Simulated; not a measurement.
# Single-point calculation, with input and output: Ga₂P₂H

System: Ga₂P₂H (slab, 10 atoms in the cell).
Method: DFT PBE+D3(BJ), scalar-relativistic, plane waves, PAW, PAW set soft_1, no spin polarisation.

Figures and captions count atoms from 1; the log counts them from 0 in places.

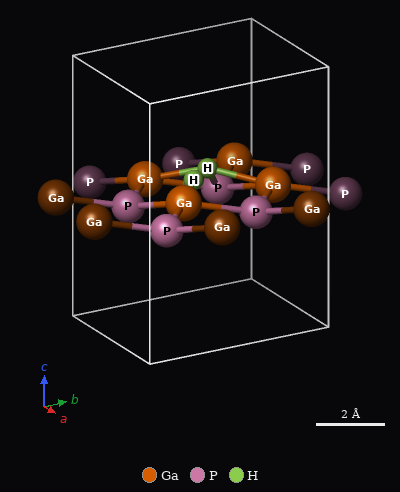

Fig. 1: The structure as given in the input (ball-and-stick view of the cell of the calculation, with the vacuum cut short, seen slightly off an axis; neighbours outside the cell are drawn fainter).

Input:
```yaml
crystal:
  lattice:
    - [7.7624158695, 0.0, 0.0]
    - [-3.8812079347, 6.7224493377, 0.0]
    - [0.0, 0.0, 18.3968054313]
  atoms:
    - { symbol: Ga, position: [0.1666666667, 0.3333333333, 0.2389983113] }
    - { symbol: Ga, position: [0.1666666667, 0.8333333333, 0.2389983113] }
    - { symbol: Ga, position: [0.6666666667, 0.3333333333, 0.2389983113] }
    - { symbol: Ga, position: [0.6666666667, 0.8333333333, 0.2389983113] }
    - { symbol: P, position: [0.3333333333, 0.1666666667, 0.2174290539] }
    - { symbol: P, position: [0.3333333333, 0.6666666667, 0.2174290539] }
    - { symbol: P, position: [0.8333333333, 0.1666666667, 0.2174290539] }
    - { symbol: P, position: [0.8333333333, 0.6666666667, 0.2174290539] }
    - { symbol: H, position: [0.4312378604, 0.5687621396, 0.2634590799] }
    - { symbol: H, position: [0.5687621396, 0.4312378604, 0.2634590799] }
basis:
  ecutwfc: 420
kpoints:
  mp_grid: { grid: [6, 6, 1] }
hamiltonian:
  xc: pbe
  pseudopotentials: { kind: paw, paw: { folder: soft_1 } }
  dispersion: d3bj
scf:
  occupations: { method: gaussian, width: 0.05 }
output:
  forces: true
  eigenvalues: true
  write_density: true
  write_potential: true
  elf: true
  volumetric_format: npy
efield:
  axis: 3
  dipole_correction: true
  ramp_width: 0.04
```

Hardware: 1 thread of Arm Neoverse V2, 24 GiB of memory available, shared host.

Run as:
```bash
dft run input.yaml --threads 1 --pin off --max-ram 3072MiB --backend cpu --events-out ev --progress --plain --runs-dir out
```

Output:
```
Engine: dft, aarch64-unknown-linux-gnu
Pseudopotentials: kind: paw
Pseudopotential: Ga, paw, valence charge 13, recommended cutoff 420 eV (normal), [file]
Pseudopotential: P, paw, valence charge 5, recommended cutoff 420 eV (normal), [file]
Pseudopotential: H, paw, valence charge 1, recommended cutoff 420 eV (normal), [file]
Functional definition: PBE
  parameter kappa = 0.804
  parameter beta = 0.06672455060314922
  exchange = pbe_x(kappa = kappa, mu = beta*pi^2/3)
  correlation = pbe_c(beta = beta)
Crystal: 10 atoms, lattice volume = 959.990 Å³
Basis set: ecut = 420 eV, 18751 PW (Γ), exchange–correlation on 108×108×250 points (8 copies of the dense FFT grid, shifted against one another)
Bands: 47, of which v1, the nominal top of the filled ones, is band 37 counted from 1 (36 counted from 0)
Symmetry: 2 space group operations
Space group: Cm (ITA 8), of the structure as read, at distance tolerance 9.9e-5 Å
k-points: 13 of 36 (time reversal used)
Non-local potential: Ga, projectors of the file, l = 0: 2, l = 1: 2, l = 2: 3, l = 3: 1
Non-local potential: P, projectors of the file, l = 0: 2, l = 1: 2, l = 2: 1
Non-local potential: H, projectors of the file, l = 0: 2, l = 1: 1
PAW form: soft (Blöchl's): semilocal exchange-correlation on the pseudo side does not see the compensation charge
PAW one-centre angular grid: Ga, 590 points (default); XC on 64 Gauss nodes
PAW one-centre angular grid: P, 110 points (default); XC on 64 Gauss nodes
PAW one-centre angular grid: H, 110 points (default); XC on 64 Gauss nodes
Initial density: superposition of atomic densities (neutral atoms: chi_scale 0, normalization atom)
Initial wavefunctions: pseudopotential atomic-orbital guess
Functional: x = pbe(κ = 0.804, μ = 0.2195149727645171), c = pbe(β = 0.06672455060314922)
SCF iter   1: F=—  HF=-18185.314431 eV  |F-HF|=—  |Δ(HF+E_count)|=         —  Δρ=2.43e-2  dr2=8.98e0  ethr=3.10e-3  p=0.000 e·Å  D=2.97e-6 V/Å  ΔV_dip=-0.00 eV  dr2_dipole=9.71e-2  V_vac-E_F(+/−)=5.41/5.41 eV  ⟨swp⟩=12.9  Hψ=3508  notcnv=0  defer=3
efield: sawtooth ramp at fractional position 0.7204 (placed from the atoms, in the widest stretch of the axis that holds none; the zero of the levels goes with the place), width 0.0400; the density the first Hamiltonian is built on has a dipole p = 0.000 e·Å; the dipole correction subtracts the counter field D = 2.97e-6 V/Å, which shifts the + side's vacuum level by -0.00 eV against the − side's; the planar-averaged density in the ramp window peaks in size at 2.3e-6 e/Å³
preconditioner: auto → Resta (q_TF=auto, 1.780 Å⁻¹)  ε∞=1.6  [insulator: Δε(μ)=0.131 eV  Ē_g=13.142 eV  σ=0.050 eV  W_gap=0.92  n_scr=94 (ndim 8)  ℏωp=10.3 eV  f_vac=0.720  D(μ)=0.45/eV (n_scr^D=0)  ε∞_Penn≈1.6  vacuum switching on, ρ_ref=1.3e-2 e/Å³]
SCF iter   2: F=—  HF=-18183.580591 eV  |F-HF|=—  |Δ(HF+E_count)|=    1.73e0  Δρ=1.19e-2  dr2=3.24e0  ethr=3.10e-3  p=0.348 e·Å  D=6.55e-2 V/Å  ΔV_dip=-1.21 eV  dr2_dipole=6.09e-2  V_vac-E_F(+/−)=3.65/4.86 eV  ⟨swp⟩=3.8  Hψ=1526  notcnv=0  defer=40
preconditioner: auto → LDOS  [insulator: Δε(μ)=0.170 eV  Ē_g=13.626 eV  σ=0.050 eV  W_gap=0.68  n_scr=94 (ndim 8)  ℏωp=10.3 eV  f_vac=0.733  D(μ)=4.45/eV (n_scr^D=4)  ε∞_Penn≈1.6  β→1.0]
SCF iter   3: F=—  HF=-18183.038633 eV  |F-HF|=—  |Δ(HF+E_count)|=   5.42e-1  Δρ=4.30e-3  dr2=2.83e-1  ethr=3.10e-3  p=0.176 e·Å  D=3.32e-2 V/Å  ΔV_dip=-0.61 eV  dr2_dipole=5.20e-3  V_vac-E_F(+/−)=3.67/4.28 eV  ⟨swp⟩=4.0  Hψ=1232  notcnv=0  defer=40
SCF iter   4: F=—  HF=-18183.022537 eV  |F-HF|=—  |Δ(HF+E_count)|=   1.61e-2  Δρ=2.26e-3  dr2=1.01e-1  ethr=3.83e-4  p=0.286 e·Å  D=5.40e-2 V/Å  ΔV_dip=-0.99 eV  dr2_dipole=8.88e-3  V_vac-E_F(+/−)=3.27/4.26 eV  ⟨swp⟩=4.0  Hψ=1381  notcnv=0  defer=36
SCF iter   5: F=—  HF=-18182.996329 eV  |F-HF|=—  |Δ(HF+E_count)|=   2.62e-2  Δρ=8.46e-4  dr2=7.28e-3  ethr=1.36e-4  p=0.231 e·Å  D=4.36e-2 V/Å  ΔV_dip=-0.80 eV  dr2_dipole=5.14e-5  V_vac-E_F(+/−)=3.31/4.11 eV  ⟨swp⟩=3.0  Hψ=1216  notcnv=0  defer=36
SCF iter   6: F=—  HF=-18182.997610 eV  |F-HF|=—  |Δ(HF+E_count)|=   1.28e-3  Δρ=3.66e-4  dr2=1.80e-3  ethr=9.84e-6  p=0.239 e·Å  D=4.50e-2 V/Å  ΔV_dip=-0.83 eV  dr2_dipole=1.29e-5  V_vac-E_F(+/−)=3.27/4.10 eV  ⟨swp⟩=2.0  Hψ=1132  notcnv=0  defer=36
SCF iter   7: F=—  HF=-18182.997450 eV  |F-HF|=—  |Δ(HF+E_count)|=   1.60e-4  Δρ=1.29e-4  dr2=1.50e-4  ethr=2.43e-6  p=0.237 e·Å  D=4.48e-2 V/Å  ΔV_dip=-0.82 eV  dr2_dipole=1.91e-7  V_vac-E_F(+/−)=3.27/4.09 eV  ⟨swp⟩=2.0  Hψ=1059  notcnv=0  defer=36
SCF iter   8: F=—  HF=-18182.997490 eV  |F-HF|=—  |Δ(HF+E_count)|=   3.99e-5  Δρ=5.29e-5  dr2=2.44e-5  ethr=2.03e-7  p=0.237 e·Å  D=4.47e-2 V/Å  ΔV_dip=-0.82 eV  dr2_dipole=9.52e-12  V_vac-E_F(+/−)=3.27/4.09 eV  ⟨swp⟩=2.0  Hψ=1060  notcnv=0  defer=36
SCF iter   9: F=—  HF=-18182.997426 eV  |F-HF|=—  |Δ(HF+E_count)|=   6.44e-5  Δρ=1.75e-5  dr2=2.84e-6  ethr=3.29e-8  p=0.237 e·Å  D=4.47e-2 V/Å  ΔV_dip=-0.82 eV  dr2_dipole=2.24e-9  V_vac-E_F(+/−)=3.27/4.09 eV  ⟨swp⟩=2.0  Hψ=1091  notcnv=0  defer=36
SCF iter  10: F=—  HF=-18182.997428 eV  |F-HF|=—  |Δ(HF+E_count)|=   2.54e-6  Δρ=5.66e-6  dr2=3.04e-7  ethr=3.84e-9  p=0.237 e·Å  D=4.47e-2 V/Å  ΔV_dip=-0.82 eV  dr2_dipole=4.84e-11  V_vac-E_F(+/−)=3.27/4.09 eV  ⟨swp⟩=2.0  Hψ=1059  notcnv=0  defer=36
SCF iter  11: F=-18182.997429 eV  HF=-18182.997429 eV  |F-HF|=1.58e-7  |Δ(HF+E_count)|=   5.38e-7  Δρ=2.56e-6  dr2=5.76e-8  ethr=1.35e-10  p=0.237 e·Å  D=4.47e-2 V/Å  ΔV_dip=-0.82 eV  dr2_dipole=9.12e-11  V_vac-E_F(+/−)=3.27/4.09 eV  ⟨swp⟩=27.1  Hψ=6244  notcnv=0
SCF 1 converged in 11 iterations: F = -18182.997429 eV  dr2 = 5.76e-8
  greatest PAW one-centre occupation: 0.995 electrons in one spin orbital (limit 2), on the Ga atom at site 3 (counted from 0), in its partial waves of l = 2
```

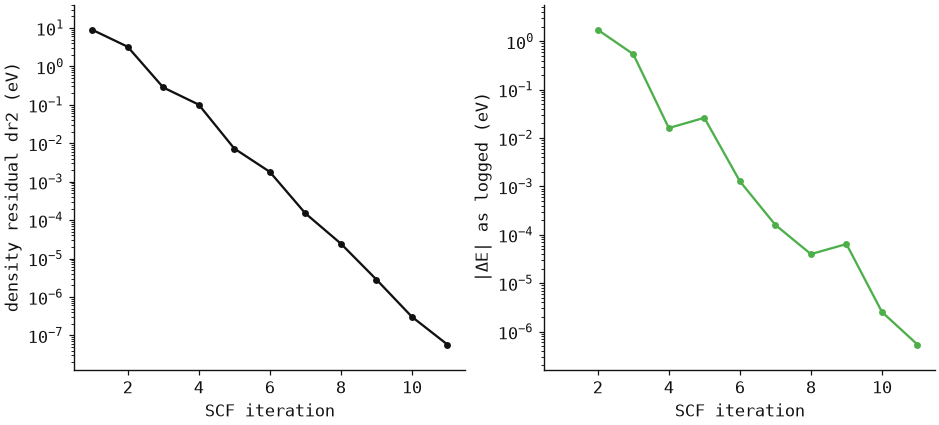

Fig. 2: Convergence of the self-consistent field: density residual dr2 and size of the energy change against the SCF iteration. The residual falls at every step.

```
WARN: The input density's exchange-correlation potential varies sharply where the density is thin. Do not read a vacuum level from v_tot or v_xc, or from such a field of the output density. On a cell that repeats whose density bears no net charge and no dipole along the vacuum's axis use v_es (v_loc + v_h of the components); under efield.dipole_correction with no amplitude use v_es + v_field, which holds any external_charges[].barrier, or the levels of the report's work_function block, which leave it out; under a non-zero efield.amplitude the vacuum is tilted and has no level; on a cell that repeats and bears such a dipole with no correction it is tilted too, and efield.dipole_correction with no amplitude gives each side of its ramp a level where efield: is served; in a cell that repeats whose density bears a net charge (total_charge, or a fill off its count) it is curved and has none; of a slab under crystal.periodic whose density bears no net charge use v_es, which has a level on each side, short of where the two are joined; of another it falls or rises all the way out and has none; of a slab beside external_charges read slab_vacuum_level instead, which it has where they leave it neutral. The grid or the basis barely resolves most such structure, and the values can differ between equally converged runs; as a rule a tighter scf.convergence.dr2_threshold does not remove it. Where the density itself ripples (under the LDA too) a higher basis.ecutwfc lessens it. The files hold the spikes' plane waves up to the density's cutoff. Files: v_tot and the like, and their columns of v_z.tsv (output.write_potential); v_xc and the like, and their columns of v_comp_z.tsv (output.write_potential_components); where files of the output density stand in their place, no point of their own thin density is over the threshold below, and this is of outcome.potential() and, of a run that writes arrays (npy), the arrays of these names. Measured: with its Gaussian average of σ = 0.25 Å subtracted twice, the exchange-correlation potential is over 0.1 eV at 82 of the grid points where the equally averaged density (valence and model cores) is under 1e-3 e/Å³, and 0.141 eV at the most among them, at an averaged density of 1.3e-7 e/Å³. See output.write_potential in the manual, Limitations
SCF converged after 11 iterations
Free energy (F): -18182.997429 eV
Harris-Foulkes:  -18182.997429 eV  (|F-HF|=1.58e-7)
Internal energy: -18182.995050 eV  (E = F + TS)
E sigma→0 (E₀):  -18182.996239 eV
Entropy (-TS):   -0.002379 eV (-0.238 meV/atom)
Fermi energy:    -1.602265 eV
Dipole field:    D = 0.044722 V/Å  (p = 0.237260 e·Å, saw-weighted, corrected)
Work function:   Φ+ = 3.2694 eV   Φ− = 4.0921 eV
Levels:          The Fermi level and band energies are counted from a zero that moves with the ramp; work functions are not
--- Per-component energies (eV) ---
  E_band       = -970.995032
  E_kinetic    = 748.921727
  E_local      = -29922.931390  (includes V_loc(G=0)·N_el)
  E_nonlocal   = -243.857631
  E_hartree    = 15290.953620
  E_xc         = -561.164656
  E_vxc        = -488.221300  (∫ρ·V_xc dr)
  E_paw        = -10192.630918  (= ΣΔE_a)
  E_vpaw       = -1647.216558  (= ΣTr[D̂ρ^β])
  E_aug_tail   = -0.002688  (compensation charges beyond the density's cutoff)
  E_efield     = 0.005305  (sawtooth field / dipole correction)
  E_vefield    = 0.413299  (∫n·V_field dr)
  E_ewald      = 6698.878048
  E_disp       = -1.166468  (pairwise vdW)
  E_smearing   = -0.002379  (= −TS)
  E_closure    = -0.000000  (closes the sum)
  Σ components = -18182.997429   (vs F -18182.997429, Δ=0.00e0)
--- Forces (eV/Å), atoms counted from 1 ---
  atom   1  Ga    -0.27654419    -0.93129979    -0.13595871
  atom   2  Ga    -0.84669346     0.48883870    -0.40999575
  atom   3  Ga     3.43887053    -1.98543283    -1.29611489
  atom   4  Ga     0.66825719     0.70514419    -0.13595871
  atom   5  P     -0.17358071    -1.15696620    -0.40488380
  atom   6  P      0.13972840    -0.08067223    -0.45463238
  atom   7  P     -0.29827381     0.17220847     0.00242509
  atom   8  P      0.91517176     0.72880841    -0.40488380
  atom   9  H      0.35291917    -0.20375798     0.72009416
  atom  10  H     -3.91983744     2.26311920     2.51986738
  max |Σ_I F_I| component: 4.14e-5 eV/Å
--- Band table (eV; the first three rows and the last of 13) ---
  k-point 0: bands = ["-17.9920", "-17.9126", "-17.7694", "-17.7571", "-17.7331", "-17.7307", "-17.7073", "-17.6884", "-17.6721", "-17.6381", "-17.6358", "-17.6275", "-17.6152", "-17.5889", "-17.5489", "-17.4736", "-17.4429", "-17.4358", "-17.3624", "-17.3574", "-14.9980", "-13.5203", "-12.7547", "-12.5886", "-10.6810", "-9.8050", "-9.6269", "-6.9206", "-6.3096", "-5.3964", "-5.1827", "-4.4837", "-4.3329", "-3.8658", "-3.7644", "-3.7136", "-2.8636", "-1.7184", "-1.6035", "-1.3545", "-1.3207", "-0.6665", "-0.6518", "-0.0032", "0.4246", "1.3894", "1.8851"]
  k-point 1: bands = ["-17.9871", "-17.9089", "-17.7698", "-17.7557", "-17.7379", "-17.7277", "-17.7098", "-17.6867", "-17.6728", "-17.6395", "-17.6364", "-17.6269", "-17.6163", "-17.5889", "-17.5492", "-17.4744", "-17.4438", "-17.4368", "-17.3626", "-17.3577", "-14.9549", "-13.5635", "-12.8984", "-12.6422", "-10.4409", "-9.7049", "-9.3825", "-7.0716", "-6.3947", "-5.7172", "-5.3455", "-4.6655", "-4.4267", "-4.2071", "-3.8899", "-3.7445", "-2.5912", "-1.4497", "-1.2134", "-1.1660", "-1.0472", "-0.4304", "-0.2976", "0.1235", "0.5174", "1.4063", "1.9783"]
  k-point 2: bands = ["-17.9774", "-17.9002", "-17.7736", "-17.7530", "-17.7425", "-17.7244", "-17.7149", "-17.6828", "-17.6746", "-17.6453", "-17.6351", "-17.6252", "-17.6189", "-17.5887", "-17.5498", "-17.4760", "-17.4459", "-17.4387", "-17.3628", "-17.3583", "-14.8505", "-13.6933", "-13.1254", "-12.7117", "-9.9543", "-9.5102", "-8.7676", "-7.4510", "-6.7424", "-6.1585", "-5.6374", "-5.2336", "-4.6091", "-4.5190", "-4.0358", "-3.7644", "-1.9984", "-1.2213", "-0.8875", "-0.7399", "-0.4645", "0.0688", "0.3474", "0.7025", "0.9391", "1.8489", "2.2098"]
  k-point 12: bands = ["-17.9618", "-17.9217", "-17.7724", "-17.7448", "-17.7332", "-17.7320", "-17.7006", "-17.6883", "-17.6677", "-17.6529", "-17.6442", "-17.6262", "-17.6145", "-17.5918", "-17.5512", "-17.4790", "-17.4441", "-17.4404", "-17.3628", "-17.3581", "-14.7471", "-13.9804", "-13.0146", "-12.6605", "-10.0817", "-9.1581", "-8.7348", "-7.2789", "-7.0361", "-6.3524", "-5.3555", "-5.2380", "-4.8950", "-4.5951", "-4.1167", "-3.7344", "-2.5534", "-1.8149", "-0.8020", "-0.6832", "-0.0633", "0.4586", "1.2828", "1.4062", "1.8878", "2.0540", "2.1125"]
```

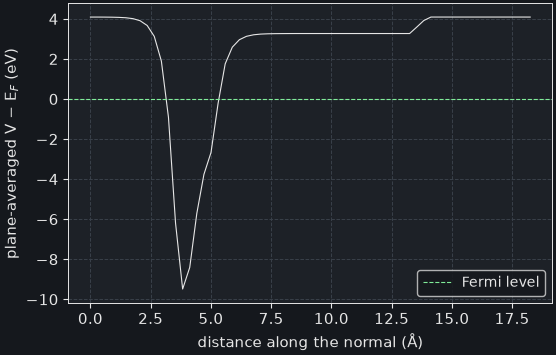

Fig. 3: Plane average of the electrostatic potential energy of an electron across the cell, from the Fermi level. The vacuum level lies 3.27 eV above the Fermi level on the upper side and 4.09 eV on the lower.

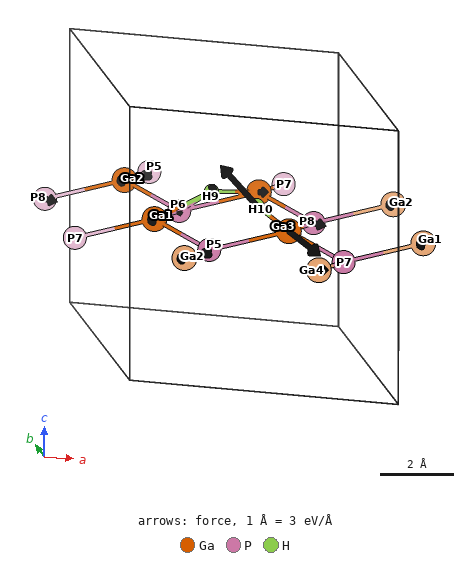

Fig. 4: Forces on the atoms as black arrows (ball-and-stick view of the cell of the calculation, with the vacuum cut short, seen slightly off an axis; neighbours outside the cell are drawn fainter; atoms are numbered from 1 in the order of the input); the smallest are left out. The largest act on H10 (5.18 eV/Å); Ga3 (4.18 eV/Å). The geometry is not a stationary point of this energy.

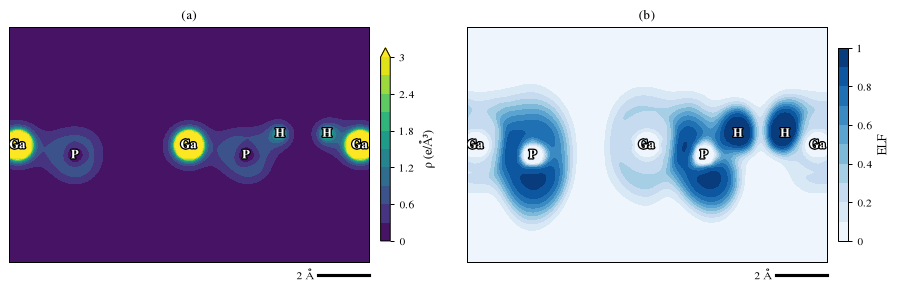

Fig. 5: (a) valence charge density (pseudo); (b) electron localisation function on the (110) plane of the calculation cell, a cut from vacuum to vacuum. The section cuts through Ga, P and H sites. Ga–H (1.39 Å): the density is about 1.3 e/Å³ at the midpoint, with its minimum of 1 e/Å³ about 0.9 Å from Ga; the ELF climbs to about 1 towards the hydrogen, as it does in any bond to H. P–H (1.57 Å): the density is about 0.79 e/Å³ at the midpoint; the ELF climbs to about 1 towards the hydrogen. Ga–P (2.28 Å): ρ at the midpoint is about 0.6 e/Å³; the ELF is about 0.70 at the midpoint. The density dies away to nearly zero in the vacuum. The strong features right at Ga lie inside the PAW spheres (semicore, d or f shells) and say nothing about bonding. In a PAW calculation such maps are meaningful between the atoms, not at the nuclei.

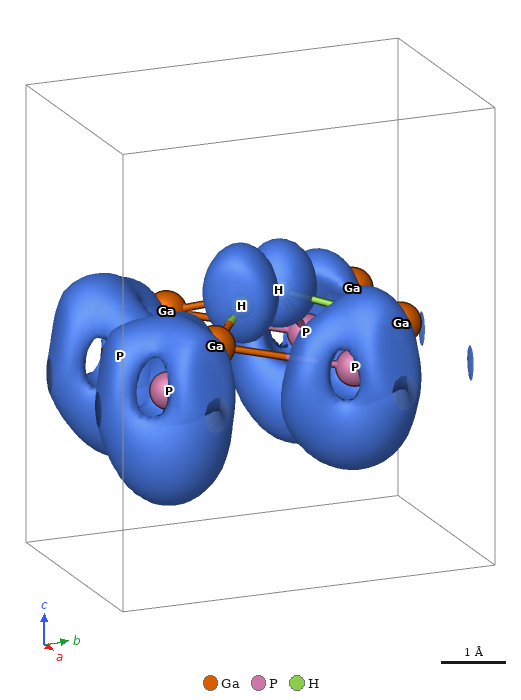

Fig. 6: Isosurface of the electron localisation function at 0.75 (blue), seen slightly off an axis. Only the valence region is drawn (cores and ρ < 0.01 e/Å³ removed). Sticks mark near contacts. Counts are for one cell; the picture repeats the cell along the surface.  Values along the shortest contacts: Ga–H (1.39 Å): the ELF climbs to about 1 towards the hydrogen. P–H (1.57 Å): the ELF climbs to about 1 towards the hydrogen.

Key numbers:

| quantity | value |
| --- | --- |
| outcome | converged |
| electrons treated | 74 |
| free energy | −18182.9974 eV |
| work function, top face | 3.27 eV |
| work function, bottom face | 4.09 eV |
| Fermi energy | −1.602 eV |
| gap on the k-point mesh | none (metallic) |
| work function (upper face) | 3.27 eV |
| largest force (length of the vector) | 5.180 eV/Å |
| wall time | 70 s |
| peak memory | 1 GiB |

Remarks:

Warnings of the run: the exchange-correlation potential is rough where the density is thin.
